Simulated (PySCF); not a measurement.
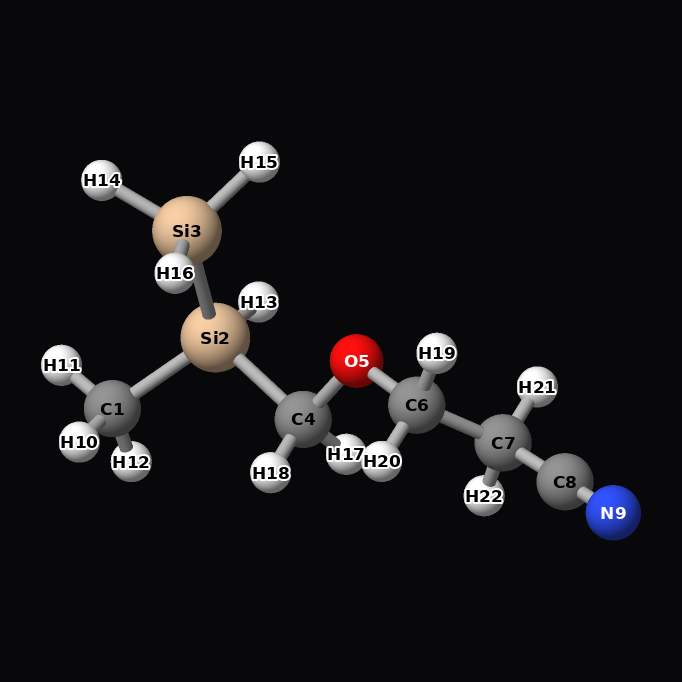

Every bond is drawn as one stick. The computed structure is the end point of a GFN2-xTB optimisation. No frequency run is at hand to confirm it as a minimum. Method: PBE0/pcSseg-1 (PySCF 2.14.0).

> Which bond between heavy atoms has the highest Mayer bond order?

C8–N9, 3.06, at a length of 1.143 Å.

List the Mayer bond orders of C1–Si2, Si2–Si3, Si2–C4, C4–O5, O5–C6, C6–C7, C7–C8, C8–N9 (bonds between heavy atoms, one of each equivalent set).

```tsv
bond	Mayer order	length (Å)
C1–Si2	0.95	1.908
Si2–Si3	0.92	2.316
Si2–C4	0.86	1.920
C4–O5	0.88	1.421
O5–C6	0.93	1.401
C6–C7	1.01	1.543
C7–C8	1.01	1.437
C8–N9	3.06	1.143
```

The geometry is semi-empirical. Around Si such bond lengths and angles can be off by a tenth of an ångström or more and by several degrees, and values that hang on the shape move with them.

The PBE0/pcSseg-1 NMR shielding run behind this (22 atoms in its input) took 2 min of wall time on one thread of Arm Neoverse N1, with a peak memory of 1.1 GiB. The host was shared with other jobs.
